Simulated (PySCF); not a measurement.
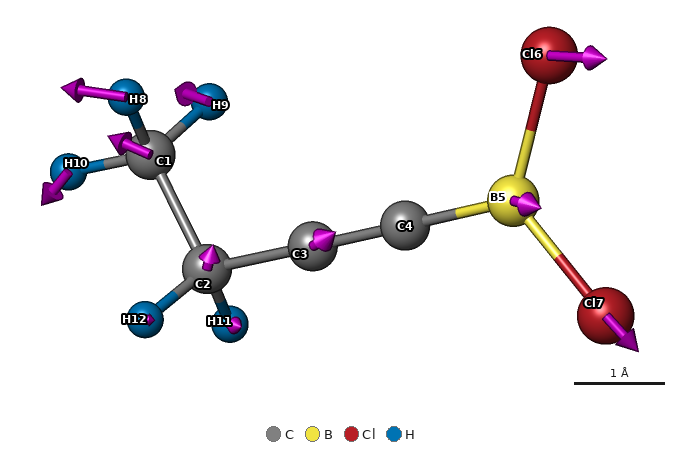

This is a relaxation of C4H5BCl2. The starting structure is drawn; purple arrows show the displacements, magnified 10 times. The two geometries are superimposed by the best rigid fit.

A ball-and-stick model, seen at a tilt.

The start comes from GFN2-xTB. Its atoms were then displaced at random by about 0.01 Å.

Level of theory: PBE0-D3(BJ)/def2-SVP geometry optimisation, gas phase (PySCF). 

Q: What happened in the run?

A: The energy falls by 3.98 kcal/mol in 7 geometry steps. The largest moves after the best rigid fit, 0.082 Å, are those of Cl6 and H8. By element the largest moves are H 0.082 Å, Cl 0.081 Å, C 0.059 Å, B 0.045 Å. Among the contacts that change: C4–B5 1.464 → 1.505 Å, C3–C4 1.261 → 1.221 Å, C1–C2 1.496 → 1.527 Å, C2–C3 1.430 → 1.452 Å. Among the angles between lasting bonds that change: C1–C2–C3 111.0° → 114.0°, H11–C2–H12 108.0° → 105.4°, H8–C1–H9 105.5° → 107.8°. The run took 97 s on 1 thread of Arm Neoverse N1 (shared host).
